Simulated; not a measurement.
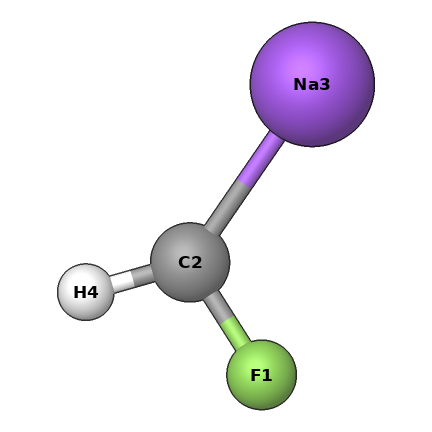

Numbered structure. State: neutral, doublet. The geometry was computed by an optimisation with PBE-D4/def2-SVP. No frequency run is at hand to confirm it as a minimum.

Which atoms are bonded, and how long are the bonds?

```tsv
bond	length (Å)
F1–C2	1.386
C2–Na3	2.282
C2–H4	1.124
```

Time and hardware: the run behind this (4 atoms in its input) needed 2 min on 2 threads of Arm Neoverse V2. The host was shared, so the time is rough. The program was a development build.
